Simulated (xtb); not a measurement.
# Geometry relaxation of C₃H₅ClSi (part 1 of 2)

System: C₃H₅ClSi, SMILES ClC1C=C[SiH2]1.
Method: GFN2-xTB (xtb 6.7.1 later snapshot).

The geometry comes from this level: GFN2-xTB.

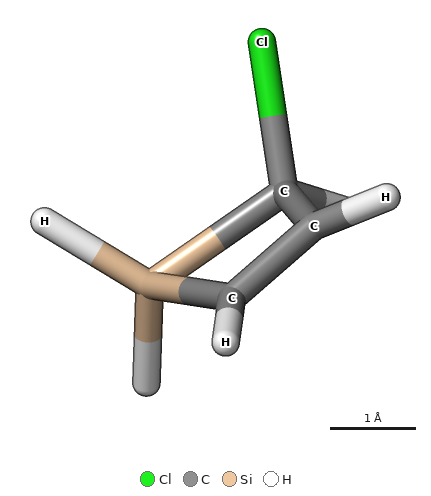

**Figure 1.** The starting structure (stick view, seen at a tilt). Bond lengths as drawn: C–C 1.34 to 1.50 Å, C–Cl 1.79 Å, C–H 1.08 to 1.09 Å, C–Si 1.89 to 1.95 Å and H–Si 1.46 Å.

The input (start.xyz)
```
10

Cl    -0.39604     0.20636    -2.44352
C     -0.73873    -0.02490    -0.69802
C      0.04192    -1.15974    -0.11334
C      0.79364    -0.60770     0.84454
Si     0.19698     1.15890     0.53407
H     -1.81918    -0.14095    -0.62722
H     -0.02117    -2.18754    -0.43602
H      1.46979    -1.11997     1.50901
H     -0.64528     1.79316     1.54503
H      1.11806     2.08237    -0.11452
```

File xtb.inp
```
$chrg 0
$spin 0
$end
```

Hardware: 1 thread of Arm Neoverse N1, 24 GiB of memory available, shared host.

Run as:
```bash
xtb --gfn 2 -o vtight --input xtb.inp -- start.xyz > xtb.out
```

Log
```
* xtb version 6.7.1
   ID    Z sym.   atoms
    1   17 Cl     1
    2    6 C      2-4
    3   14 Si     5
    4    1 H      6-10

           -------------------------------------------------
          |                Calculation Setup                |
           -------------------------------------------------

          program call               : xtb --gfn 2 -o vtight --input xtb.inp -- start.xyz
          coordinate file            : start.xyz
          omp threads                :                     1

molecular fragmentation (1/2 indicates fragments):
1111112112
# atoms in fragment 1/2:     8     2
 fragment masses (1/2) :      102.59        2.02
CMA distance (Bohr)    :   1.474
constraining FC (au)   :  0.0500

           -------------------------------------------------
          |                 G F N 2 - x T B                 |
           -------------------------------------------------

      * Hamiltonian:
        H0-scaling (s, p, d)           1.850000    2.230000    2.230000
        zeta-weighting                 0.500000
      * Dispersion:
        s8                             2.700000
        a1                             0.520000
        a2                             5.000000
        s9                             5.000000
      * Repulsion:
        kExp                           1.500000    1.000000
        rExp                           1.000000
      * Coulomb:
        alpha                          2.000000
        third order                    shell-resolved
        anisotropic                    true
        a3                             3.000000
        a5                             4.000000
        cn-shift                       1.200000
        cn-exp                         4.000000
        max-rad                        5.000000

          ...................................................
          :                      SETUP                      :
          :.................................................:
          :  # basis functions                  37          :
          :  # atomic orbitals                  35          :
          :  # shells                           17          :
          :  # electrons                        28          :
          :  max. iterations                   250          :
          :  Hamiltonian                  GFN2-xTB          :
          :  restarted?                      false          :
          :  GBSA solvation                  false          :
          :  PC potential                    false          :
          :  electronic temp.          300.0000000     K    :
          :  accuracy                    1.0000000          :
          :  -> integral cutoff          0.2500000E+02      :
          :  -> integral neglect         0.1000000E-07      :
          :  -> SCF convergence          0.1000000E-05 Eh   :
          :  -> wf. convergence          0.1000000E-03 e    :
          :  Broyden damping             0.4000000          :
          :  net charge                          0          :
          :  unpaired electrons                  0          :
          ...................................................

 iter      E             dE          RMSdq      gap      omega  full diag
   1    -15.2585279 -0.152585E+02  0.629E+00    4.24       0.0  T
   2    -15.3356210 -0.770931E-01  0.312E+00    3.95       1.0  T
   3    -15.3361819 -0.560919E-03  0.232E+00    3.68       1.0  T
   4    -15.3424952 -0.631330E-02  0.728E-01    3.74       1.0  T
   5    -15.3423590  0.136243E-03  0.528E-01    3.80       1.0  T
   6    -15.3427742 -0.415206E-03  0.230E-01    3.77       1.0  T
   7    -15.3427737  0.461236E-06  0.123E-01    3.76       1.0  T
   8    -15.3428855 -0.111773E-03  0.596E-02    3.77       1.0  T
   9    -15.3428909 -0.544107E-05  0.180E-02    3.76       1.8  T
  10    -15.3428913 -0.336313E-06  0.131E-02    3.76       2.4  T
  11    -15.3428919 -0.584478E-06  0.704E-03    3.76       4.5  T
  12    -15.3428920 -0.164427E-06  0.384E-03    3.76       8.2  T
  13    -15.3428920 -0.302745E-07  0.164E-03    3.76      19.2  T
  14    -15.3428921 -0.697723E-08  0.535E-04    3.76      59.2  T
  15    -15.3428921 -0.804198E-09  0.167E-04    3.76     188.9  T

   *** convergence criteria satisfied after 15 iterations ***

         #    Occupation            Energy/Eh            Energy/eV
      -------------------------------------------------------------
         1        2.0000           -1.0395024             -28.2863
       ...           ...                  ...                  ...
         8        2.0000           -0.4705627             -12.8047
         9        2.0000           -0.4505967             -12.2614
        10        2.0000           -0.4353156             -11.8455
        11        2.0000           -0.4157014             -11.3118
        12        2.0000           -0.4143194             -11.2742
        13        2.0000           -0.3976004             -10.8193
        14        2.0000           -0.3826318             -10.4119 (HOMO)
        15                         -0.2443096              -6.6480 (LUMO)
        16                         -0.2258216              -6.1449
        17                         -0.1909792              -5.1968
        18                         -0.1632315              -4.4418
        19                         -0.1075920              -2.9277
       ...                                ...                  ...
        35                          0.7064499              19.2235
      -------------------------------------------------------------
                  HL-Gap            0.1383222 Eh            3.7639 eV
             Fermi-level           -0.3134707 Eh           -8.5300 eV

 SCC (total)                   0 d,  0 h,  0 min,  0.010 sec
 SCC setup                      ...        0 min,  0.000 sec (  0.931%)
 Dispersion                     ...        0 min,  0.000 sec (  0.472%)
 classical contributions        ...        0 min,  0.000 sec (  0.089%)
 integral evaluation            ...        0 min,  0.001 sec ( 12.181%)
 iterations                     ...        0 min,  0.006 sec ( 61.396%)
 molecular gradient             ...        0 min,  0.002 sec ( 23.952%)
 printout                       ...        0 min,  0.000 sec (  0.850%)

         :::::::::::::::::::::::::::::::::::::::::::::::::::::
         ::                     SUMMARY                     ::
         :::::::::::::::::::::::::::::::::::::::::::::::::::::
         :: total energy             -15.181224511581 Eh    ::
         :: gradient norm              0.000805824271 Eh/a0 ::
         :: HOMO-LUMO gap              3.763938705114 eV    ::
         ::.................................................::
         :: SCC energy               -15.342885114776 Eh    ::
         :: -> isotropic ES            0.021239565737 Eh    ::
         :: -> anisotropic ES          0.000042487464 Eh    ::
         :: -> anisotropic XC          0.007141039037 Eh    ::
         :: -> dispersion             -0.007105839333 Eh    ::
         :: repulsion energy           0.161660603195 Eh    ::
         :: add. restraining           0.000000000000 Eh    ::
         :: total charge               0.000000000000 e     ::
         :::::::::::::::::::::::::::::::::::::::::::::::::::::

      -----------------------------------------------------------
     |                   =====================                   |
     |                        A N C O P T                        |
     |                   =====================                   |
     |               Approximate Normal Coordinate               |
     |                Rational Function Optimizer                |
      -----------------------------------------------------------

          ...................................................
          :                      SETUP                      :
          :.................................................:
          :   optimization level         verytight          :
          :   max. optcycles                   200          :
          :   ANC micro-cycles                  20          :
          :   degrees of freedom                24          :
          :.................................................:
          :   RF solver                   davidson          :
          :   write xtbopt.log                true          :
          :   linear?                        false          :
          :   energy convergence         0.1000000E-06 Eh   :
          :   grad. convergence          0.2000000E-03 Eh/α :
          :   maximum RF displ.          1.0000000          :
          :   Hlow (freq-cutoff)         0.1000000E-01      :
          :   Hmax (freq-cutoff)         5.0000000          :
          :   S6 in model hess.         20.0000000          :
          ...................................................

generating ANC from exact Hessian ...
Using Lindh-Hessian (1995)
 Shifting diagonal of input Hessian by    3.7965267180193824E-003
 Lowest  eigenvalues of input Hessian
    0.000000    0.000000    0.000000    0.000000    0.000000    0.000000
    0.010000    0.012589    0.015370    0.019212    0.024593    0.029759
    0.044718    0.053015    0.068007    0.091545    0.099564    0.132206
 Highest eigenvalues
    0.726060    0.835982    1.022261    1.177237    1.436998    1.787089

........................................................................
.............................. CYCLE    1 ..............................
........................................................................

 iter      E             dE          RMSdq      gap      omega  full diag
   1    -15.3428921 -0.153429E+02  0.162E-04    3.76       0.0  T
   2    -15.3428921 -0.673008E-10  0.109E-04    3.76     290.0  T
   3    -15.3428921 -0.390976E-10  0.566E-05    3.76     558.5  T
     SCC iter.                  ...        0 min,  0.002 sec
     gradient                   ...        0 min,  0.002 sec
 * total energy  :   -15.1812245 Eh     change       -0.1022631E-09 Eh
   gradient norm :     0.0008062 Eh/α   predicted     0.0000000E+00 (-100.00%)
   displ. norm   :     0.0088846 α      lambda       -0.2149962E-05
   maximum displ.:     0.0052571 α      in ANC's #5, #7, #9, ...

........................................................................
.............................. CYCLE    2 ..............................
........................................................................

 iter      E             dE          RMSdq      gap      omega  full diag
   1    -15.3429068 -0.153429E+02  0.152E-02    3.77       0.0  T
   2    -15.3429068 -0.871178E-08  0.937E-03    3.77       3.4  T
   3    -15.3429067  0.609875E-07  0.311E-03    3.77      10.2  T
   4    -15.3429068 -0.670661E-07  0.110E-03    3.77      28.8  T
   5    -15.3429068 -0.609131E-09  0.521E-04    3.77      60.6  T
   6    -15.3429068 -0.517327E-09  0.266E-04    3.77     118.7  T
     SCC iter.                  ...        0 min,  0.003 sec
     gradient                   ...        0 min,  0.002 sec
 * total energy  :   -15.1812252 Eh     change       -0.7292301E-06 Eh
   gradient norm :     0.0003555 Eh/α   predicted    -0.1073829E-05 (  47.26%)
   displ. norm   :     0.0100792 α      lambda       -0.1113278E-05
   maximum displ.:     0.0092474 α      in ANC's #1, #4, #3, ...

........................................................................
.............................. CYCLE    3 ..............................
........................................................................

 iter      E             dE          RMSdq      gap      omega  full diag
   1    -15.3429046 -0.153429E+02  0.171E-02    3.77       0.0  T
   2    -15.3429046 -0.703055E-08  0.109E-02    3.77       2.9  T
   3    -15.3429045  0.104080E-06  0.387E-03    3.77       8.2  T
   4    -15.3429046 -0.111113E-06  0.131E-03    3.77      24.1  T
   5    -15.3429046 -0.176800E-08  0.756E-04    3.77      41.8  T
   6    -15.3429046 -0.104847E-08  0.208E-04    3.77     152.3  T
     SCC iter.                  ...        0 min,  0.003 sec
     gradient                   ...        0 min,  0.002 sec
 * total energy  :   -15.1812261 Eh     change       -0.8489799E-06 Eh
   gradient norm :     0.0002288 Eh/α   predicted    -0.5552794E-06 ( -34.59%)
   displ. norm   :     0.0040067 α      lambda       -0.2279054E-06
   maximum displ.:     0.0030854 α      in ANC's #1, #9, #7, ...

........................................................................
.............................. CYCLE    4 ..............................
........................................................................

 iter      E             dE          RMSdq      gap      omega  full diag
   1    -15.3429033 -0.153429E+02  0.676E-03    3.77       0.0  T
   2    -15.3429033 -0.158812E-08  0.423E-03    3.77       7.5  T
   3    -15.3429033  0.121163E-07  0.142E-03    3.77      22.2  T
   4    -15.3429033 -0.134606E-07  0.440E-04    3.77      71.9  T
   5    -15.3429033  0.192149E-09  0.348E-04    3.77      90.8  T
     SCC iter.                  ...        0 min,  0.002 sec
     gradient                   ...        0 min,  0.002 sec
 * total energy  :   -15.1812263 Eh     change       -0.1715111E-06 Eh
   gradient norm :     0.0001030 Eh/α   predicted    -0.1135131E-06 ( -33.82%)
   displ. norm   :     0.0042730 α      lambda       -0.8612623E-07
   maximum displ.:     0.0038593 α      in ANC's #1, #5, #3, ...

........................................................................
.............................. CYCLE    5 ..............................
........................................................................

 iter      E             dE          RMSdq      gap      omega  full diag
   1    -15.3429036 -0.153429E+02  0.505E-03    3.77       0.0  T
   2    -15.3429036 -0.197035E-09  0.300E-03    3.77      10.6  T
   3    -15.3429036  0.171110E-07  0.148E-03    3.77      21.4  T
   4    -15.3429036 -0.187465E-07  0.241E-04    3.77     131.0  T
   5    -15.3429036  0.147438E-10  0.128E-04    3.77     246.4  T
     SCC iter.                  ...        0 min,  0.002 sec
     gradient                   ...        0 min,  0.002 sec
 * total energy  :   -15.1812263 Eh     change       -0.7748648E-07 Eh
   gradient norm :     0.0000442 Eh/α   predicted    -0.4257283E-07 ( -45.06%)
   displ. norm   :     0.0018421 α      lambda       -0.1347571E-07
   maximum displ.:     0.0014504 α      in ANC's #1, #3, #7, ...

   *** GEOMETRY OPTIMIZATION CONVERGED AFTER 5 ITERATIONS ***

------------------------------------------------------------------------
 total energy gain   :        -0.0000018 Eh       -0.0011 kcal/mol
 total RMSD          :         0.0062895 a0        0.0033 Å
 total power (kW/mol):        -0.0009595 (step)   -0.1487 (real)
------------------------------------------------------------------------

 ANCopt (total)                0 d,  0 h,  0 min,  0.032 sec
 optimizer setup                ...        0 min,  0.000 sec (  0.277%)
 model hessian                  ...        0 min,  0.001 sec (  2.184%)
 ANC generation                 ...        0 min,  0.000 sec (  0.508%)
 coordinate transformation      ...        0 min,  0.000 sec (  0.113%)
 single point calculation       ...        0 min,  0.029 sec ( 90.984%)
 optimization log               ...        0 min,  0.000 sec (  1.043%)
 hessian update                 ...        0 min,  0.000 sec (  0.122%)
 rational function              ...        0 min,  0.000 sec (  1.141%)

================
 final structure:
================
```

The xtb run behind this (10 atoms in its input) needed 0.07 s of wall time on one thread of Arm Neoverse N1. The machine was shared with other jobs.
